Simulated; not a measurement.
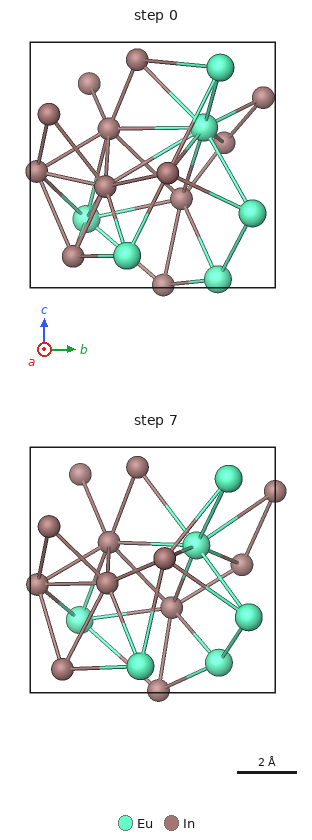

The structure of an amorphous cell of composition EuIn$_{2}$ (coarse preliminary run) before (top) and after (bottom) a relaxation, at one scale.

A ball-and-stick model of the cell of the calculation, seen along the a axis.

The calculation used DFT PBEsol, scalar-relativistic, plane waves, PAW. Settings: plane-wave cutoff 420 eV; k-point mesh 1 × 1 × 1; occupations gaussian; smearing width 0.1 eV; collinear spin; atoms relaxed in a fixed cell; force threshold 0.3 eV/Å; at most 10 steps.

**Describe what moved and what it gained.**

The largest move is that of an In atom, 0.93 Å along [2 3 −3]. Largest moves by element: In 0.93 Å, Eu 0.74 Å. The lattice vectors keep their values. Some distances before and after: Eu–Eu 3.359 → 4.492 Å, Eu–In 4.502 → 3.415 Å, In–In 4.029 → 2.996 Å, Eu–In 4.291 → 3.448 Å. Bonds break, among them: Eu–Eu (3.36 → 4.49 Å). Bond angles that change, for instance: In–In–In 161.6° → 120.6°, Eu–In–In 126.4° → 90.2°, In–Eu–In 102.6° → 136.7°. Over 7 geometry steps the energy falls by 7.058 eV per cell of the calculation. Largest force component: 2.7 eV/Å at the start, 0.21 eV/Å at the end. The run took 26 s on 8 threads of Intel(R) Xeon(R) 6975P-C (Granite Rapids) (shared host), peak memory 1.1 GiB.

Limits of the set-up: the k-point mesh is coarse for a cell with partly filled bands; the periodic images lie only 8.4 Å apart, so the values are limited by the cell's size; 4f states are treated without a Hubbard U.
